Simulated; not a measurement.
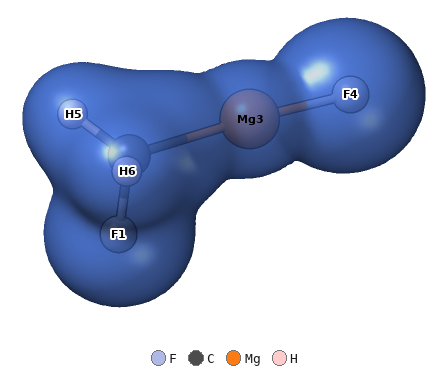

*CH$_{2}$F$_{2}$Mg (SMILES F[CH2][Mg][F]). Isosurface of the total electron density at 0.1 e/Å³ (blue), seen at a tilt.*

Method: RKS PBE0/def2-SVP.

```
atom    x (Å)    y (Å)    z (Å)
   F  -1.3634   0.8693   0.0650
   C   0.0471   0.7882   0.1192
  Mg   0.2273  -1.2844  -0.1802
   F   0.2596  -3.0277  -0.4371
   H   0.4558   1.4573  -0.6587
   H   0.3736   1.1972   1.0918
```

**What does this surface tell about the bonding?**

At this value the surface is in one piece. It bridges the shortest C–F (1.41 Å), Mg–F (1.76 Å), C–Mg (2.10 Å) and C–H (1.10 Å) contacts, where the density stays above the isovalue. On the grid the lowest density along these lines, outside the cores, is 1.4 e/Å³ (C–F, 1.41 Å), 0.49 e/Å³ (Mg–F, 1.76 Å), 0.4 e/Å³ (C–Mg, 2.10 Å) and 1.8 e/Å³ (C–H, 1.10 Å).

The PBE0/def2-SVP relaxation behind this (6 atoms in its input) needed 31 s on one thread of Arm Neoverse N1. The host was shared, so the time is rough. The program was a development build.
